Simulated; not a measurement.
**Run report: PaH2, geometry relaxation (part 2 of 2)**

The same run, continued: PaH2 (I4/mmm, 3 atoms in the cell); DFT PBEsol, scalar-relativistic, plane waves, PAW, spin-polarised; cutoff 420 eV, 12×12×12 k-mesh, Gaussian smearing of 0.05 eV, collinear spins. The structure was built on a prototype by a generator; it need not be a known phase.

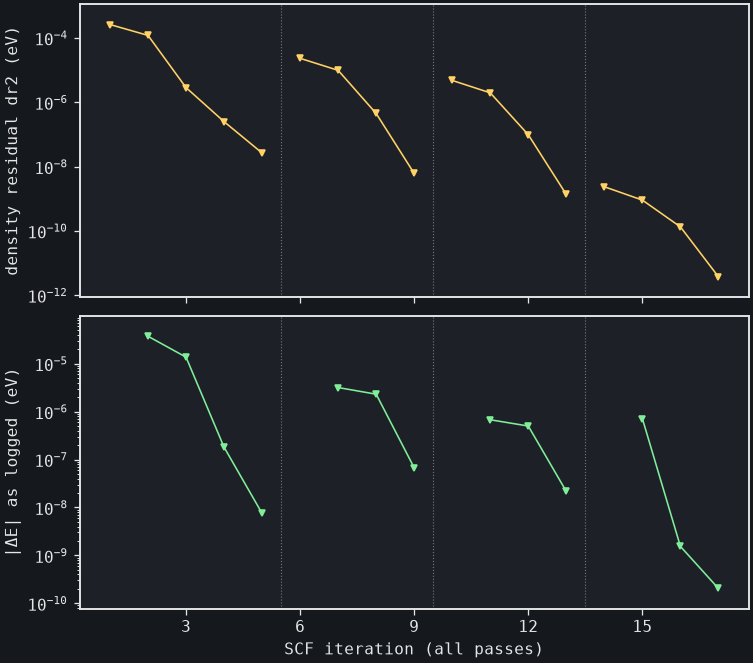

Fig. 1: Convergence of the self-consistent field: density residual dr2 and size of the energy change against the SCF iteration. The dotted lines part the SCF passes of the relaxation: geometry steps, rejected trials and re-solves on a re-selected basis. The passes take 5, 4, 4 and 4 iterations.

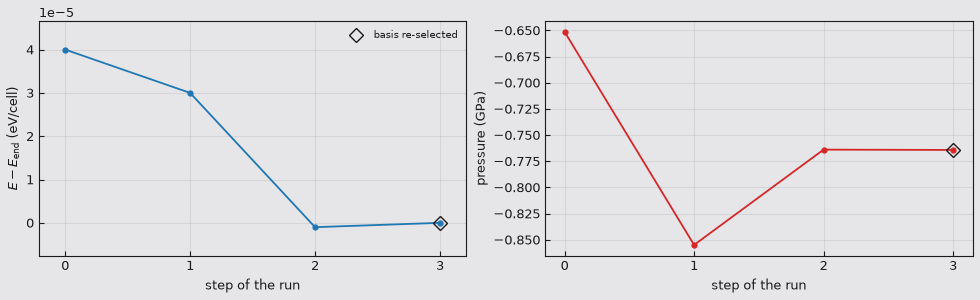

Fig. 2: Progress of the relaxation, step by step (the first geometry is step 0 here and step 1 in the log). The atoms keep their places relative to the cell (all moves are under 0.005 Å). The space group stays I4/mmm (No. 139). Over 2 geometry steps the energy falls by next to nothing (0.0 meV per cell of the calculation). All forces vanish by symmetry, so only the cell relaxes. Pressure: −0.65 GPa at the start and −0.76 GPa at the end. A last SCF at the same geometry on a re-selected plane-wave basis shifts the energy by +0.0 meV per cell of the calculation. (Atoms are counted from 1 in the order of the input.)

```
basis re-selected at this cell: Δ(F+E_penalty+E_count) = +1.507e-6 eV, ΔP = -0.000 GPa vs the last step (what re-selecting the basis moved, of the pressure what is left beyond the Pulay correction that the steps carried, after the strain that the cell walked since its last selection, with what the two solves' SCF thresholds leave and, on support functions, any second-order correction that the steps lacked; it is no measure of the basis error at this ecutwfc). This SCF's stress stands 1.87e-3 GPa from its target on what of the cell is left free (relax.cell.stress_tol is 1.00e-1 GPa) and its largest allowed force component is 1.63e-19 eV/Å (relax.f_tol is 1.00e-2 eV/Å): within both
SCF converged after 4 iterations
Magnetization: -0.0000 μB (7.5000 up, 7.5000 down)
Absolute magnetization: 0.0000 μB (∫|ρ↑−ρ↓|, with the PAW one-centre terms)
Spin contamination: 0.0000 ħ² per cell (⟨S²⟩ above its minimum at these occupations)
Per-site moments (μB) at R_I (Å): [(-1.802481366515072e-7, 0.9249660165741669), (3.00971331332508e-10, 0.8274873222520381), (3.0097127620108914e-10, 0.8274873222520381)]
Free energy (F): -13499.099782 eV
Harris-Foulkes:  -13499.099782 eV  (|F-HF|=5.46e-12)
Internal energy: -13499.096738 eV  (E = F + TS)
E sigma→0 (E₀):  -13499.098260 eV
Entropy (-TS):   -0.003044 eV (-1.015 meV/atom)
Fermi energy:    16.028036 eV
--- Per-component energies (eV) ---
  E_band       = 22.840365
  E_kinetic    = 278.072376
  E_local      = -359.176899  (includes V_loc(G=0)·N_el)
  E_nonlocal   = 192.189567
  E_hartree    = 109.197566
  E_xc         = -253.741666
  E_vxc        = -204.425086  (∫ρ·V_xc dr)
  E_paw        = -12280.349020  (= ΣΔE_a)
  E_vpaw       = -102.212282  (= ΣTr[D̂ρ^β])
  E_aug_tail   = -0.002437  (compensation charges beyond the density's cutoff)
  E_ewald      = -1185.443986
  E_core_change = 0.157762  (= ΣΔE_core)
  E_smearing   = -0.003044  (= −TS)
  E_closure    = 0.000000  (closes the sum)
  Σ components = -13499.099782   (vs F -13499.099782, Δ=0.00e0)
--- Forces (eV/Å), atoms counted from 1 ---
  atom   1  Pa    -0.00000000     0.00000000     0.00000000
  atom   2  H     -0.00000000     0.00000000     0.00000000
  atom   3  H      0.00000000    -0.00000000     0.00000000
  max |Σ_I F_I| component: 7.89e-31 eV/Å
--- Stress (GPa, compression-positive) ---
       -0.763276       0.000000       0.000000
        0.000000      -0.763276       0.000000
        0.000000       0.000000      -0.766075
  P = ⅓ Tr σ = -0.7642 GPa (-7.642 kbar)
--- Band table (eV; the first three rows and the last of 326) ---
  k-point 0 ↑: bands = ["-26.0359", "-1.5922", "-1.5922", "-1.4042", "7.2987", "12.7540", "15.9512", "15.9512", "16.6696", "16.6696", "17.1189", "17.4542", "17.4542", "17.5776", "18.0128", "18.7906", "19.0076"]
  k-point 1 ↑: bands = ["-26.0228", "-1.8107", "-1.5952", "-1.4533", "7.6459", "12.6101", "15.7123", "15.9441", "16.6471", "16.7250", "17.0198", "17.3605", "17.6243", "17.6519", "18.2498", "18.9928", "19.0561"]
  k-point 2 ↑: bands = ["-25.9866", "-2.3481", "-1.6033", "-1.5845", "8.5530", "12.2621", "15.1473", "15.9326", "16.6255", "16.8388", "16.8822", "17.2201", "17.7070", "17.8311", "19.0559", "19.3296", "19.4196"]
  k-point 162 ↓: bands = ["-25.7007", "-3.0224", "-2.9818", "-2.9818", "7.9518", "12.9384", "14.3897", "16.2471", "16.6153", "16.6153", "17.5786", "17.7168", "17.7168", "19.6171", "22.9361", "22.9361", "23.4556"]
--- Relaxed structure (3 steps of the walk, 3 accepted, 1 SCFs on fresh bases) ---
  F+E_penalty+E_count = -13499.09978195 eV   max|allowed force component| = 1.626e-19 eV/Å   (the final SCF, on the basis selected at the relaxed cell)
  cell:  # Å, volume = 32.2735 Å³
    - [-2.0055069303782056, 2.0055069303782056, 2.006029872126153]
    - [2.0055069303782056, -2.0055069303782056, 2.006029872126153]
    - [2.0055069303782056, 2.0055069303782056, -2.006029872126153]
  atoms:
    - { symbol: Pa, position: [1.5987148333703084e-35, 8.302575633371234e-36, 2.4289723967074376e-35] }
    - { symbol: H, position: [0.7499999999999999, 0.25000000000000006, 0.49999999999999994] }
    - { symbol: H, position: [0.25000000000000006, 0.7499999999999999, 0.49999999999999994] }
--- Löwdin populations: 3 sites ---
  site symbol       q [e]    m [muB]
     0     Pa     13.1150    -0.0000
     1      H      0.9275     0.0000
     2      H      0.9275     0.0000
  spilling = 0.002002 (of n_electrons = 15.000000)
```

## Trajectory as extended XYZ (Å, eV, eV/Å), 4 frames, from step=1 to step=4
```
3
Lattice="-2.0039 2.0039 2.0093 2.0039 -2.0039 2.0093 2.0039 2.0039 -2.0093" Properties=species:S:1:pos:R:3:forces:R:3 step=1 energy=-13499.09974 pressure_GPa=-0.65
Pa    0.0000    0.0000    0.0000    0.0000   0.0000   0.0000
H     0.0000    2.0039    1.0047    0.0000   0.0000   0.0000
H     2.0039    0.0000    1.0047    0.0000   0.0000   0.0000
3
Lattice="-2.0068 2.0068 2.0034 2.0068 -2.0068 2.0034 2.0068 2.0068 -2.0034" Properties=species:S:1:pos:R:3:forces:R:3 step=2 energy=-13499.09975 pressure_GPa=-0.85
Pa    0.0000    0.0000    0.0000    0.0000   0.0000   0.0000
H     0.0000    2.0068    1.0017    0.0000   0.0000   0.0000
H     2.0068    0.0000    1.0017    0.0000   0.0000   0.0000
3
Lattice="-2.0055 2.0055 2.0060 2.0055 -2.0055 2.0060 2.0055 2.0055 -2.0060" Properties=species:S:1:pos:R:3:forces:R:3 step=3 energy=-13499.09978 pressure_GPa=-0.76
Pa    0.0000    0.0000    0.0000    0.0000   0.0000   0.0000
H     0.0000    2.0055    1.0030    0.0000   0.0000   0.0000
H     2.0055    0.0000    1.0030    0.0000   0.0000   0.0000
3
Lattice="-2.0055 2.0055 2.0060 2.0055 -2.0055 2.0060 2.0055 2.0055 -2.0060" Properties=species:S:1:pos:R:3:forces:R:3 step=4 energy=-13499.09978 pressure_GPa=-0.76
Pa    0.0000    0.0000    0.0000    0.0000   0.0000   0.0000
H     0.0000    2.0055    1.0030    0.0000   0.0000   0.0000
H     2.0055    0.0000    1.0030    0.0000   0.0000   0.0000
```

The run was set up as follows.

## Input file
```yaml
crystal:
  lattice:
    - [-2.0038682763, 2.0038682763, 2.009312057]
    - [2.0038682763, -2.0038682763, 2.009312057]
    - [2.0038682763, 2.0038682763, -2.009312057]
  atoms:
    - { symbol: Pa, position: [0.0, 0.0, 0.0], spin: 0.05 }
    - { symbol: H, position: [0.75, 0.25, 0.5] }
    - { symbol: H, position: [0.25, 0.75, 0.5] }
basis:
  ecutwfc: 420
  ecutrho_ratio: 4
kpoints:
  mp_grid: { grid: [12, 12, 12] }
hamiltonian:
  xc: pbesol
scf:
  occupations: { method: gaussian, width: 0.05 }
  lower_state_search: "off"
output:
  forces: true
  stress: true
  eigenvalues: true
  populations: true
magnetization:
  spin_polarized: true
relax:
  f_tol: 0.01
  max_steps: 40
  cell: { stress_tol: 0.1, fix: [volume] }
checkpoint:
  read: start.run
  write: ck
  compress: false
  write_wavefunctions: false
  write_every: 100000
```

Launched with:
```bash
dft run input.yaml --threads 4 --pin off --max-ram 4096MiB --backend cpu --events-out ev --progress --plain --runs-dir out
```

## Key numbers

| quantity | value |
| --- | --- |
| outcome | converged |
| space group (tolerance 0.01 Å) | I4/mmm (139) |
| electrons treated | 15 |
| free energy | −13499.0998 eV |
| Fermi energy | 16.028 eV |
| gap on the k-point mesh | none (metallic) |
| net moment of the cell | 0.00 μB |
| integrated absolute moment | 0.00 μB |
| pressure | −0.76 GPa |
| final volume | 32.27 Å³ |
| largest force (length of the vector) at the end | under 0.001 eV/Å |
| final cell | a = 3.474 Å, b = 3.474 Å, c = 3.474 Å, α = 109.48°, β = 109.48°, γ = 109.46° |
| hardware | 4 threads of Arm Neoverse N1, 16 GiB of memory available, shared host |
| wall time | 14 s (CPU time 53 s) |
| peak memory | 0.48 GiB |

## Notes

The program warns: starting moments were lost or changed. Spin–orbit coupling is left out, which matters for Pa.
